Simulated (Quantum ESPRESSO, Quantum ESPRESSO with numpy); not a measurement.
# AlGa3N4 (ordered alloy, x = 0.75, cubic ordering, run in its primitive cell, cell built by hand): band edges, effective masses and transport, part 7 of 7

Wanted: the gap, valleys, effective masses and constant-relaxation-time transport of AlGa3N4 (ordered alloy, x = 0.75, cubic ordering, run in its primitive cell, cell built by hand).

Quantum ESPRESSO 7.5; DFT PBEsol, scalar-relativistic, plane waves, GBRV ultrasoft pseudopotentials.

So far. Step 6 (Bands along a path): On this path the gap is direct, 2.31 eV, with the valence top at Γ and the conduction bottom at Γ. Step 7 (Effective masses): The refined gap is 2.307 eV, within a few meV of the value on the ground-state mesh. The valence top is threefold here, which spin–orbit coupling would split.

The structure was built from a prototype and need not be the compound's stable phase.

**8. Transport from the interpolated bands**

The bands are interpolated by star functions and summed on a fine mesh. With rigid bands and one relaxation time τ, the Seebeck coefficient is free of τ and the conductivities scale with it.

This step: DFT PBEsol, scalar-relativistic, plane waves, GBRV ultrasoft pseudopotentials (Quantum ESPRESSO with numpy post-processing).

Numbers from this step:

* hole density-of-states mass at 300 K: 4.16 m_e, all valleys
* electron density-of-states mass at 300 K: 0.211 m_e, all valleys; rough where light
* gap used: 2.307 eV

Rigid bands, constant relaxation time; rows that the mesh does not resolve are left out; x, y and z agree. Transport, by row, the first 40 of 46 rows:

```
T (K)  doping (cm^-3, + holes)  mu - E_VBM (eV)  S x (uV/K)  sigma/tau x (1/(Ω m s))  kappa_e/tau x (W/(m K s))  S² sigma/tau x (W/(m K² s))  R_H, B along z (cm³/C)  Lorenz number (1e-8 V²/K²)  conductivity mass (m_e)  minority/majority carriers  mean S with tau ~ 1/DOS (uV/K)
  300                 -1.00e21            3.381       -17.7                  6.19e19                    4.66e14                      1.94e10                 -0.0062                        2.51                    0.455                    3.40e-58                            24.1
  300                 -3.00e20            2.907       -17.7                  2.50e19                    1.80e14                       7.82e9                 -0.0207                         2.4                    0.338                    1.00e-49                            -2.9
  300                 -1.00e20             2.63       -33.5                  1.01e19                    7.29e13                      1.13e10                 -0.0626                         2.4                    0.279                    1.40e-44                           -14.4
  300                 -3.00e19             2.46       -66.4                  3.47e18                    2.35e13                      1.53e10                  -0.208                        2.26                    0.244                    3.30e-41                           -40.8
  300                 -3.00e18            2.323      -205.2                  3.80e17                    2.23e12                      1.60e10                   -2.09                        1.95                    0.222                    6.80e-38                          -163.2
  300                 -1.00e18            2.287      -292.9                  1.28e17                    7.27e11                      1.10e10                   -6.27                        1.89                     0.22                    8.00e-37                          -247.6
  300                 -1.00e17            2.224        -488                  1.29e16                    7.18e10                       3.07e9                   -62.6                        1.86                    0.218                    9.10e-35                          -441.1
  300                  1.00e17           0.1981       881.8                  2.55e15                    1.36e10                       1.98e9                    57.4                        1.78                     1.11                    9.20e-35                           846.1
  300                  1.00e18           0.1386       683.4                  2.55e16                    1.36e11                      1.19e10                    5.74                        1.78                     1.11                    9.20e-37                           647.7
  300                  3.00e18           0.1101       588.8                  7.64e16                    4.09e11                      2.65e10                    1.91                        1.78                     1.11                    1.00e-37                           553.2
  300                  1.00e19           0.0787       485.2                  2.55e17                    1.36e12                      6.00e10                   0.573                        1.78                     1.11                    9.10e-39                           449.8
  300                  3.00e19           0.0495       391.2                  7.64e17                    4.10e12                      1.17e11                   0.191                        1.79                     1.11                    9.80e-40                           356.4
  300                  1.00e20           0.0157       289.6                  2.54e18                    1.38e13                      2.13e11                  0.0568                        1.81                     1.11                    8.00e-41                           256.7
  300                  3.00e20          -0.0204       200.8                  7.62e18                    4.24e13                      3.07e11                  0.0187                        1.86                     1.11                    6.60e-42                             173
  300                  1.00e21          -0.0783       111.6                  2.57e19                    1.51e14                      3.20e11                 0.00562                        1.96                      1.1                    2.10e-43                            97.4
  600                 -1.00e21            3.366       -34.5                  6.19e19                    9.73e14                      7.38e10                -0.00622                        2.62                    0.455                    3.20e-29                            27.9
  600                 -3.00e20            2.901       -35.5                  2.47e19                    3.54e14                      3.11e10                 -0.0209                        2.38                    0.342                    8.60e-25                            -9.8
  600                 -1.00e20            2.622       -65.1                  9.96e18                    1.36e14                      4.23e10                 -0.0626                        2.27                    0.283                    5.80e-22                           -31.6
  600                 -3.00e19            2.444      -123.1                  3.35e18                    4.18e13                      5.08e10                  -0.209                        2.08                    0.252                    5.90e-20                           -80.7
  600                 -1.00e19            2.346        -198                  1.17e18                    1.37e13                      4.59e10                  -0.628                        1.94                     0.24                    1.20e-18                          -151.3
  600                 -3.00e18            2.268      -293.4                  3.59e17                    4.04e12                      3.09e10                    -2.1                        1.88                    0.236                    1.80e-17                          -244.1
  600                 -1.00e18            2.207      -385.5                  1.20e17                    1.34e12                      1.79e10                   -6.29                        1.86                    0.234                    1.80e-16                          -335.2
  600                 -1.00e17            2.085      -582.7                  1.21e16                    1.34e11                       4.10e9                   -62.9                        1.85                    0.234                    1.80e-14                          -531.9
  600                  1.00e17           0.4501       959.8                  2.55e15                    2.56e10                       2.35e9                    55.7                        1.68                     1.11                    1.80e-14                           930.5
  600                  1.00e18            0.331       761.4                  2.55e16                    2.56e11                      1.48e10                    5.57                        1.68                     1.11                    1.80e-16                           732.1
  600                  3.00e18           0.2741       666.8                  7.64e16                    7.68e11                      3.40e10                    1.86                        1.68                     1.11                    2.00e-17                           637.5
  600                  1.00e19           0.2117       563.1                  2.55e17                    2.56e12                      8.07e10                   0.557                        1.68                     1.11                    1.80e-18                           533.9
  600                  3.00e19           0.1543       468.6                  7.64e17                    7.70e12                      1.68e11                   0.186                        1.68                     1.11                    2.00e-19                           439.5
  600                  1.00e20           0.0899       365.3                  2.55e18                    2.58e13                      3.40e11                  0.0556                        1.69                     1.11                    1.70e-20                           336.8
  600                  3.00e20            0.027       272.1                  7.64e18                    7.88e13                      5.66e11                  0.0185                        1.72                     1.11                    1.70e-21                           244.8
  600                  1.00e21          -0.0569       173.2                  2.55e19                    2.79e14                      7.63e11                 0.00551                        1.83                     1.11                    1.00e-22                           148.2
  900                 -3.00e20            2.891       -53.8                  2.44e19                    5.17e14                      7.06e10                  -0.021                        2.36                    0.347                    2.30e-16                           -16.7
  900                 -1.00e20            2.607         -95                  9.72e18                    1.89e14                      8.76e10                  -0.063                        2.16                     0.29                    2.70e-14                           -50.5
  900                 -3.00e19            2.416      -166.9                  3.22e18                    5.74e13                      8.96e10                   -0.21                        1.98                    0.263                    1.10e-12                          -115.8
  900                 -1.00e19            2.298      -249.4                  1.11e18                    1.90e13                      6.93e10                  -0.631                        1.89                    0.253                    1.50e-11                            -196
  900                 -3.00e18            2.193      -348.4                  3.39e17                    5.66e12                      4.11e10                   -2.11                        1.85                    0.249                    1.90e-10                          -293.8
  900                 -1.00e18            2.104      -441.6                  1.14e17                    1.88e12                      2.21e10                   -6.32                        1.84                    0.248                     1.80e-9                          -386.6
  900                 -1.00e17            1.924      -639.4                  1.14e16                    1.88e11                       4.65e9                   -63.2                        1.84                    0.248                     1.80e-7                          -584.2
  900                  1.00e17           0.7202        1005                  2.52e15                    3.84e10                       2.54e9                    54.3                         1.7                     1.12                     1.80e-7                           972.4
  900                  1.00e18           0.5416       806.8                  2.52e16                    3.84e11                      1.64e10                    5.43                        1.69                     1.12                     1.80e-9                           774.1
```

Mean of the diagonal. Table of Seebeck coefficient by p-type doping:

```csv
p-type doping (cm^-3),300 K (μV/K),600 K (μV/K),900 K (μV/K)
1.0e17,882,960,1005
1.0e18,683,761,807
3.0e18,589,667,712
1.0e19,485,563,608
3.0e19,391,469,514
1.0e20,290,365,410
3.0e20,201,272,317
1.0e21,112,173,216
```

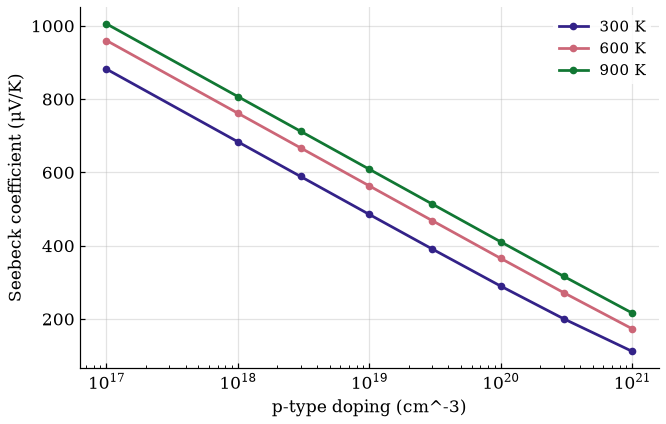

Seebeck coefficient, plotted against p-type doping.

The density of states has structure finer than the step of the table below, so its rows give means over 0.25 eV, whole bins alone (the curve runs from -1.5 to 3.8 eV). Peaks (eV: height): -0.920: 6.16, -0.640: 6.56.

Table of density of states by energy, zero at the valence-band maximum; means over each step:

| energy (eV) | density of states (states/eV/cell) |
| --- | --- |
| -1.25 | 5.30 |
| -1.00 | 5.59 |
| -0.75 | 4.52 |
| -0.50 | 3.49 |
| -0.25 | 2.23 |
| 0.00 | 0.627 |
| 0.25 | 0 |
| 0.50 | 0 |
| 0.75 | 0 |
| 1.00 | 0 |
| 1.25 | 0 |
| 1.50 | 0 |
| 1.75 | 0 |
| 2.00 | 0 |
| 2.25 | 0.00278 |
| 2.50 | 0.0315 |
| 2.75 | 0.0619 |
| 3.00 | 0.0975 |
| 3.25 | 0.151 |
| 3.50 | 0.397 |

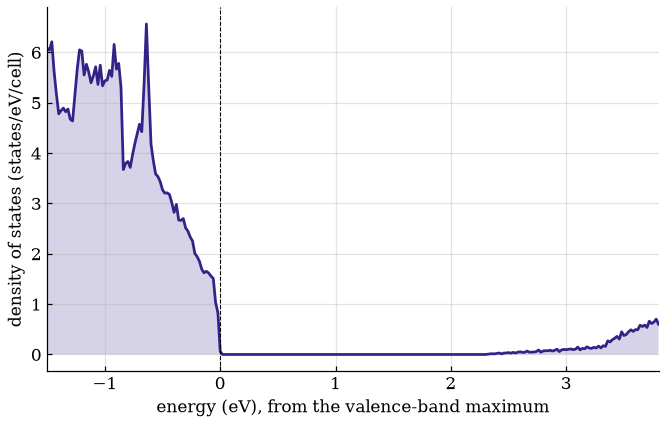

Density of states against energy.

Settings: bands on 12×12×12 points, 599 star functions (5 a point), sums on 77×77×77; no shift of the gap.

The thermal density-of-states mass of electrons, 0.21 mₑ, agrees with 0.21 mₑ from the curvature and the valley count.

**9. Results**

* gap: 2.307 eV, direct
* valence-band maximum: Γ
* conduction-band minimum: Γ
* electron masses (mₑ): 0.206, 0.206, 0.206
* hole masses along [100], from the top branch down (mₑ): 1.1, 1.1, 0.213
* hole masses along [111], from the top branch down (mₑ): 2.93, 2.93, 0.171
* Seebeck coefficient at 300 K, p-type 1e19 cm⁻³ (x, y, z): 485, 485, 485 µV/K

**Reading.** AlGa3N4 (ordered alloy, x = 0.75, cubic ordering, run in its primitive cell, cell built by hand) has a direct gap of 2.31 eV at this level, from Γ to Γ, with conductivity masses of 0.21 mₑ (from the curvature) for electrons and 1.1 mₑ (thermal average) for holes. The conduction valley is nearly isotropic. The valence top is 3-fold degenerate, so holes have several branches whose masses depend on direction. Spin–orbit coupling, left out here, would split a branch off, which lowers the hole density of states and the p-type Seebeck coefficient. At 1e20 cm⁻³ and 300 K the power factor over τ is larger for holes, by a factor of 19; equal relaxation times are assumed, which favours heavy bands. In a two-band k·p picture mₑ/m* = 1 + E_P/E_g, which gives a Kane energy of 9 eV: the mass scales with the gap, so a level that opens the gap makes the electrons heavier. Between 1e17 and 1e18 cm⁻³ the Seebeck coefficient of holes falls by 198 µV/K, the (k/e) ln 10 = 198 µV/K a decade of a non-degenerate gas. Semilocal functionals usually give gaps that are too small, and light masses that are too light along with them. Spin–orbit coupling is left out, which can shift and split bands of the heavier elements. One small ordered cell stands for the alloy; a random alloy has other splittings and another bowing.

Wall times in the study that this comes from, which may hold more runs than are used here (Quantum ESPRESSO's pw.x, PBEsol, AlGa3N4, 8 atoms, cutoff 45 Ry), all on 4 MPI ranks of Arm Neoverse V2, shared host:

| run | k-mesh | dense mesh | runs | wall time |
| --- | --- | --- | --- | --- |
| SCF | 4×4×4 | – | 1 | 9.7 s |
| cell relaxation | 6×6×6 | – | 1 | 76 s |
| SCF | 6×6×6 | – | 1 | 18 s |
| states at fixed density | 12×12×12 | 12×12×12 | 1 | 46 s |
| bands at fixed density | – | – | 2 | 28 to 62 s each |

Each time is that of one step. Some steps read the files of earlier runs, which need not all be listed here.

[Launcher and loader lines and one remark on files are left out of these logs.]

[Logs are printed without paths, hosts, clocks, repeated set-up lines and the standing remarks that a program may print on its own settings, such as how far it seeks lower states.]

[Hosts, paths, dates, database ids (printed as entryN), source tags and the programs' standing remarks are cut or masked in the printed files.]
